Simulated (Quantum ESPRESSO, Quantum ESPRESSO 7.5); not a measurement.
## MgO, rock salt type, strained in the (001) plane, stepped through biaxial strain in the plane

Wanted: a table for MgO, rock salt type, strained in the (001) plane against biaxial strain in the plane, and what can be fitted to it.

Main program and level: Quantum ESPRESSO 7.5; plane-wave DFT, PBE, GBRV ultrasoft pseudopotentials.

### 1. Set-up

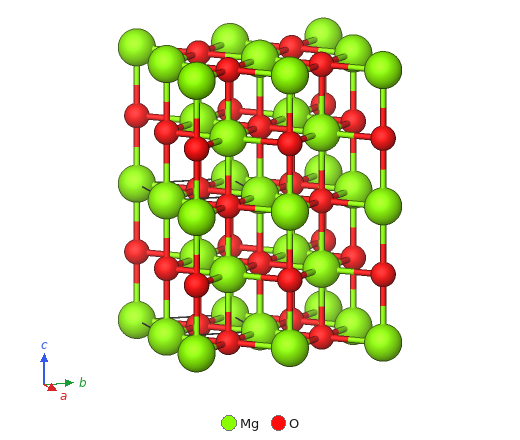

The cell as given, from the side, with the c axis up (magnesium green, oxygen red). 2×2×2 cells are drawn. Some periodic images of atoms are drawn too.

Set-up: The cubic cell is relaxed first; each member is held at its strain in the plane while the axis along [001] relaxes. pwcond (ikind = 0) gives the complex bands along [001] at three points across. Fixed occupations.

Members -2, -1, 0, 1 and 2 took the same steps and show in the table alone.

### 2. Variable-cell relaxation of the reference

The bulk crystal is relaxed in cell and atoms; the members are built on its lattice constants.

ref.vc.in reads:

```
&control
  prefix = 'ref.vc'
  outdir = './out'
  pseudo_dir = './pseudo'
  nstep = 40
  forc_conv_thr = 0.001
  calculation = 'vc-relax'
/
&system
  ibrav = 0
  nat = 4
  ntyp = 2
  ecutwfc = 50
  ecutrho = 250
  occupations = 'fixed'
/
&electrons
  conv_thr = 1e-10
  mixing_beta = 0.6
  electron_maxstep = 120
/
&ions
/
&cell
  press_conv_thr = 0.2
/
ATOMIC_SPECIES
  Mg  24.3050  mg_pbe_v1.4.uspp.F.UPF
  O   15.9990  o_pbe_v1.2.uspp.F.UPF
CELL_PARAMETERS angstrom
  3.01227488785469 0.00000000000000 0.00000000000000
  0.00000000000000 3.01227488785469 0.00000000000000
  0.00000000000000 0.00000000000000 4.26000000000000
ATOMIC_POSITIONS crystal
  Mg  0.000000000000 0.000000000000 0.000000000000
  O   0.500000000000 0.500000000000 0.000000000000
  Mg  0.500000000000 0.500000000000 0.500000000000
  O   0.000000000000 0.000000000000 0.500000000000
K_POINTS automatic
  8 8 6 0 0 0
```

Command:

```console
> OMP_NUM_THREADS=1 mpirun -n 4 pw.x -nk 4 -in ref.vc.in > ref.vc.out
```

What it wrote:

```text
Program PWSCF v.7.5 starts
[citation notice left out]

     Parallel version (MPI & OpenMP), running on       4 processor cores
     Number of MPI processes:                 4
     Threads/MPI process:                     1

     MPI processes distributed on     1 nodes
[...]
Current dimensions of program PWSCF are:
     Max number of different atomic species (ntypx) = 10
     Max number of k-points (npk) =  40000
     Max angular momentum in pseudopotentials (lmaxx) =  4
     Found identity + ( -0.5000 -0.5000 -0.5000) symmetry
     This is a supercell, fractional translations are disabled
     Message from routine setup:
     using ibrav=0 with symmetry is DISCOURAGED, use correct ibrav instead

     K-points division:     npool     =       4
     Subspace diagonalization in iterative solution of the eigenvalue problem:
     a serial algorithm will be used

     G-vector sticks info
     --------------------
     sticks:   dense  smooth     PW     G-vecs:    dense   smooth      PW
     Sum         657     517    161                17401    12449    2173

     Using Slab Decomposition

     bravais-lattice index     =            0
     lattice parameter (alat)  =       5.6924  a.u.
     unit-cell volume          =     260.8527 (a.u.)^3
     number of atoms/cell      =            4
     number of atomic types    =            2
     number of electrons       =        32.00
     number of Kohn-Sham states=           16
     kinetic-energy cutoff     =      50.0000  Ry
     charge density cutoff     =     250.0000  Ry
     scf convergence threshold =      1.0E-10
     mixing beta               =       0.6000
     number of iterations used =            8  plain     mixing
     energy convergence thresh.=      1.0E-04
     force convergence thresh. =      1.0E-03
     press convergence thresh. =      2.0E-01
     Exchange-correlation= SLA  PW   PBE  PBE
                           (   1   4   3   4   0   0   0)
     nstep                     =           40

     celldm(1)=   5.692375  celldm(2)=   0.000000  celldm(3)=   0.000000
     celldm(4)=   0.000000  celldm(5)=   0.000000  celldm(6)=   0.000000

     crystal axes: (cart. coord. in units of alat)
               a(1) = (   1.000000   0.000000   0.000000 )
               a(2) = (   0.000000   1.000000   0.000000 )
               a(3) = (   0.000000   0.000000   1.414214 )

     reciprocal axes: (cart. coord. in units 2 pi/alat)
               b(1) = (  1.000000  0.000000  0.000000 )
               b(2) = (  0.000000  1.000000  0.000000 )
               b(3) = (  0.000000  0.000000  0.707107 )

     PseudoPot. # 1 for Mg read from file:
     ./pseudo/mg_pbe_v1.4.uspp.F.UPF
     Pseudo is Ultrasoft, Zval = 10.0
     Generated by new atomic code, or converted to UPF format
     Using radial grid of  821 points,  7 beta functions with:
                l(1) =   0
                l(2) =   0
                l(3) =   0
                l(4) =   1
                l(5) =   1
                l(6) =   2
                l(7) =   2
     Q(r) pseudized with  8 coefficients,  rinner =    1.200   1.200   1.200
                                                       1.200   1.200

     PseudoPot. # 2 for O  read from file:
     ./pseudo/o_pbe_v1.2.uspp.F.UPF
     Pseudo is Ultrasoft + core correction, Zval =  6.0
     Generated by new atomic code, or converted to UPF format
     Using radial grid of  737 points,  5 beta functions with:
                l(1) =   0
                l(2) =   0
                l(3) =   1
                l(4) =   1
                l(5) =   2
     Q(r) pseudized with  8 coefficients,  rinner =    0.900   0.900   0.900
                                                       0.900   0.900

     atomic species   valence    mass     pseudopotential
     Mg               10.00    24.30500     Mg( 1.00)
     O                 6.00    15.99900     O ( 1.00)

     16 Sym. Ops., with inversion, found

   Cartesian axes

     site n.     atom                  positions (alat units)
         1        Mg     tau(   1) = (   0.0000000   0.0000000   0.0000000  )
         2        O      tau(   2) = (   0.5000000   0.5000000   0.0000000  )
         3        Mg     tau(   3) = (   0.5000000   0.5000000   0.7071068  )
         4        O      tau(   4) = (   0.0000000   0.0000000   0.7071068  )

     number of k points=    60
                       cart. coord. in units 2pi/alat
        k(    1) = (   0.0000000   0.0000000   0.0000000), wk =   0.0052083
        k(    2) = (   0.0000000   0.0000000   0.1178511), wk =   0.0104167
        k(    3) = (   0.0000000   0.0000000   0.2357023), wk =   0.0104167
        k(    4) = (   0.0000000   0.0000000  -0.3535534), wk =   0.0052083
        k(    5) = (   0.0000000   0.1250000   0.0000000), wk =   0.0208333
        k(    6) = (   0.0000000   0.1250000   0.1178511), wk =   0.0416667
        k(    7) = (   0.0000000   0.1250000   0.2357023), wk =   0.0416667
        k(    8) = (   0.0000000   0.1250000  -0.3535534), wk =   0.0208333
        k(    9) = (   0.0000000   0.2500000   0.0000000), wk =   0.0208333
        k(   10) = (   0.0000000   0.2500000   0.1178511), wk =   0.0416667
[...]
k(   60) = (  -0.5000000  -0.5000000  -0.3535534), wk =   0.0052083

     Dense  grid:    17401 G-vectors     FFT dimensions: (  30,  30,  45)

     Smooth grid:    12449 G-vectors     FFT dimensions: (  25,  25,  40)

     Estimated max dynamical RAM per process >      39.59 MB

     Estimated total dynamical RAM >     145.60 MB

     Check: negative core charge=   -0.000004

     Initial potential from superposition of free atoms

     starting charge      31.3995, renormalised to      32.0000
     Starting wfcs are   18 randomized atomic wfcs

     total cpu time spent up to now is        1.1 secs

     per-process dynamical memory:    30.1 Mb

     Self-consistent Calculation

     iteration #  1     ecut=    50.00 Ry     beta= 0.60
     Davidson diagonalization with overlap
     ethr =  1.00E-02,  avg # of iterations =  2.0

     total cpu time spent up to now is        1.3 secs

     total energy              =    -315.44121168 Ry
     estimated scf accuracy    <       0.79552168 Ry

     iteration #  2     ecut=    50.00 Ry     beta= 0.60
[...]
total energy              =    -315.68917119 Ry
     estimated scf accuracy    <       0.36963995 Ry

     iteration #  3     ecut=    50.00 Ry     beta= 0.60
[...]
total energy              =    -315.74658503 Ry
     estimated scf accuracy    <       0.00625551 Ry

[...]
bravais-lattice index     =            0
     lattice parameter (alat)  =       5.6924  a.u.
     unit-cell volume          =     259.5933 (a.u.)^3
     number of atoms/cell      =            4
     number of atomic types    =            2
     number of electrons       =        32.00
     number of Kohn-Sham states=           16
     kinetic-energy cutoff     =      50.0000  Ry
     charge density cutoff     =     250.0000  Ry
     scf convergence threshold =      1.0E-12
     mixing beta               =       0.6000
     number of iterations used =            8  plain     mixing
     press convergence thresh. =      2.0E-01
     Exchange-correlation= SLA  PW   PBE  PBE
                           (   1   4   3   4   0   0   0)

     celldm(1)=   5.692375  celldm(2)=   0.000000  celldm(3)=   0.000000
     celldm(4)=   0.000000  celldm(5)=   0.000000  celldm(6)=   0.000000

     crystal axes: (cart. coord. in units of alat)
               a(1) = (   0.998388   0.000000   0.000000 )
               a(2) = (   0.000000   0.998388   0.000000 )
               a(3) = (   0.000000   0.000000   1.411934 )

     reciprocal axes: (cart. coord. in units 2 pi/alat)
               b(1) = (  1.001615  0.000000  0.000000 )
               b(2) = (  0.000000  1.001615  0.000000 )
               b(3) = (  0.000000  0.000000  0.708249 )

     PseudoPot. # 1 for Mg read from file:
     ./pseudo/mg_pbe_v1.4.uspp.F.UPF
     Pseudo is Ultrasoft, Zval = 10.0
     Generated by new atomic code, or converted to UPF format
     Using radial grid of  821 points,  7 beta functions with:
                l(1) =   0
                l(2) =   0
                l(3) =   0
                l(4) =   1
                l(5) =   1
                l(6) =   2
                l(7) =   2
     Q(r) pseudized with  8 coefficients,  rinner =    1.200   1.200   1.200
                                                       1.200   1.200

     PseudoPot. # 2 for O  read from file:
     ./pseudo/o_pbe_v1.2.uspp.F.UPF
     Pseudo is Ultrasoft + core correction, Zval =  6.0
     Generated by new atomic code, or converted to UPF format
     Using radial grid of  737 points,  5 beta functions with:
                l(1) =   0
                l(2) =   0
                l(3) =   1
                l(4) =   1
                l(5) =   2
     Q(r) pseudized with  8 coefficients,  rinner =    0.900   0.900   0.900
                                                       0.900   0.900

     atomic species   valence    mass     pseudopotential
     Mg               10.00    24.30500     Mg( 1.00)
     O                 6.00    15.99900     O ( 1.00)

     16 Sym. Ops., with inversion, found

   Cartesian axes

     site n.     atom                  positions (alat units)
         1        Mg     tau(   1) = (   0.0000000   0.0000000   0.0000000  )
         2        O      tau(   2) = (   0.4991940   0.4991940   0.0000000  )
         3        Mg     tau(   3) = (   0.4991940   0.4991940   0.7059668  )
         4        O      tau(   4) = (   0.0000000   0.0000000   0.7059668  )

     number of k points=    60
                       cart. coord. in units 2pi/alat
        k(    1) = (   0.0000000   0.0000000   0.0000000), wk =   0.0052083
        k(    2) = (   0.0000000   0.0000000   0.1180414), wk =   0.0104167
        k(    3) = (   0.0000000   0.0000000   0.2360829), wk =   0.0104167
        k(    4) = (   0.0000000   0.0000000  -0.3541243), wk =   0.0052083
        k(    5) = (   0.0000000   0.1252018   0.0000000), wk =   0.0208333
        k(    6) = (   0.0000000   0.1252018   0.1180414), wk =   0.0416667
        k(    7) = (   0.0000000   0.1252018   0.2360829), wk =   0.0416667
        k(    8) = (   0.0000000   0.1252018  -0.3541243), wk =   0.0208333
        k(    9) = (   0.0000000   0.2504036   0.0000000), wk =   0.0208333
        k(   10) = (   0.0000000   0.2504036   0.1180414), wk =   0.0416667
[...]
k(   60) = (  -0.5008073  -0.5008073  -0.3541243), wk =   0.0052083

     Dense  grid:    17337 G-vectors     FFT dimensions: (  30,  30,  45)

     Smooth grid:    12401 G-vectors     FFT dimensions: (  25,  25,  40)

     Estimated max dynamical RAM per process >      39.73 MB

     Estimated total dynamical RAM >     146.24 MB

     Check: negative core charge=   -0.000004

     Initial potential from superposition of free atoms

     starting charge      31.3995, renormalised to      32.0000
     Starting wfcs are   18 randomized atomic wfcs

     total cpu time spent up to now is        8.4 secs

     per-process dynamical memory:    36.8 Mb

     Self-consistent Calculation

     iteration #  1     ecut=    50.00 Ry     beta= 0.60
     Davidson diagonalization with overlap
     ethr =  1.00E-06,  avg # of iterations =  5.3

     total cpu time spent up to now is        8.9 secs

     total energy              =    -315.47512529 Ry
     estimated scf accuracy    <       0.75327106 Ry

[...]
iteration # 13     ecut=    50.00 Ry     beta= 0.60
[...]
End of self-consistent calculation

          k = 0.0000 0.0000 0.0000 (  1523 PWs)   bands (ev):

   -64.9409 -64.9309 -31.7518 -31.7127 -31.7127 -31.6870 -31.6870 -31.6870
    -9.5932  -8.1336   3.5380   6.1759   6.1759   7.4771   7.4771   7.4771

          k = 0.0000 0.0000 0.1180 (  1542 PWs)   bands (ev):

   -64.9402 -64.9316 -31.7480 -31.7109 -31.7109 -31.6919 -31.6887 -31.6887
    -9.4974  -8.2323   3.6865   6.2499   6.2499   6.9573   7.3733   7.3733

          k = 0.0000 0.0000 0.2361 (  1562 PWs)   bands (ev):

   -64.9384 -64.9334 -31.7371 -31.7062 -31.7062 -31.7047 -31.6934 -31.6934
    -9.2337  -8.5021   4.1436   5.9203   6.4599   6.4599   7.1047   7.1047

          k = 0.0000 0.0000-0.3541 (  1538 PWs)   bands (ev):

   -64.9361 -64.9357 -31.7216 -31.7211 -31.6999 -31.6999 -31.6996 -31.6996
    -8.8697  -8.8695   4.9108   4.9111   6.7679   6.7679   6.7680   6.7680

          k = 0.0000 0.1252 0.0000 (  1539 PWs)   bands (ev):

   -64.9401 -64.9309 -31.7489 -31.7176 -31.7110 -31.6940 -31.6889 -31.6872
    -9.4856  -8.1188   3.6846   5.7387   6.2284   6.8406   7.3543   7.4336

          k = 0.0000 0.1252 0.1180 (  1556 PWs)   bands (ev):

   -64.9395 -64.9315 -31.7466 -31.7148 -31.7094 -31.7009 -31.6888 -31.6882
    -9.3939  -8.2085   3.7724   5.8720   6.2977   6.3520   7.3387   7.3640

[...]
highest occupied level (ev):     7.4771

!    total energy              =    -315.74790037 Ry
     estimated scf accuracy    <          1.3E-13 Ry

     The total energy is the sum of the following terms:
     one-electron contribution =    -176.66052116 Ry
     hartree contribution      =      97.54020591 Ry
     xc contribution           =     -48.92442515 Ry
     ewald contribution        =    -187.70315997 Ry

     convergence has been achieved in  13 iterations

     Forces acting on atoms (cartesian axes, Ry/au):

     atom    1 type  1   force =     0.00000000    0.00000000    0.00000000
     atom    2 type  2   force =     0.00000000    0.00000000    0.00000000
     atom    3 type  1   force =     0.00000000    0.00000000    0.00000000
     atom    4 type  2   force =     0.00000000    0.00000000    0.00000000

     Total force =     0.000000     Total SCF correction =     0.000000

     Computing stress (Cartesian axis) and pressure

          total   stress  (Ry/bohr**3)                   (kbar)     P=        0.00
   0.00000002   0.00000000   0.00000000            0.00        0.00        0.00
   0.00000000   0.00000002   0.00000000            0.00        0.00        0.00
   0.00000000   0.00000000   0.00000000            0.00        0.00        0.00

[...]
=------------------------------------------------------------------------------=
   JOB DONE.
=------------------------------------------------------------------------------=
```

It took 13 s on 4 MPI ranks of AMD EPYC 9R14 (Zen 4), shared host; peak memory 0.34 GiB; 50 s of CPU time.

Relaxation path:

| step | energy less that of the first step (eV) | largest force (eV/Å) | volume (Å³) |
| --- | --- | --- | --- |
| 1 | 0.0000 | 0.0000 | 38.65 |
| 2 | -0.0004 | 0.0000 | 38.51 |
| 3 | -0.0004 | 0.0000 | 38.47 |
| 4 | -0.0001 | 0.0000 | 38.47 |

| conventional cell, symmetrised | before | after | change |
| --- | --- | --- | --- |
| a (Å) | 4.260 | 4.253 | -0.2 % |
| b (Å) | 4.260 | 4.253 | -0.2 % |
| c (Å) | 4.260 | 4.253 | -0.2 % |
| volume (Å³/atom) | 9.66 | 9.62 | -0.5 % |

Final coordinates:

```
CELL_PARAMETERS angstrom
3.00742 0.00000 0.00000
0.00000 3.00742 0.00000
0.00000 0.00000 4.25313
ATOMIC_POSITIONS crystal
Mg 0.00000 0.00000 0.00000
O 0.50000 0.50000 0.00000
Mg 0.50000 0.50000 0.50000
O 0.00000 0.00000 0.50000
```

 The last row is no step: it is a fresh SCF in the final cell with a new plane-wave basis, +0 meV from the row before.

Numbers from this step:

| Property | Result |
| --- | --- |
| free energy | -4295.9690 eV |
| valence top, on the run's zero | 7.477 eV |

(Part 1 of 5 ends here.)

[Logs are printed without paths, hosts, clocks, repeated set-up lines and the standing remarks that a program may print on its own settings, such as how far it seeks lower states.]

[Hosts, paths, dates, database ids (printed as entryN), source tags and the programs' standing remarks are cut or masked in the printed files.]

[Maps of the electrostatic potential energy from the unnamed code leave out the sawtooth potential of an applied field or a dipole correction, so their vacuum need not be flat; planar profiles and work functions include it.]
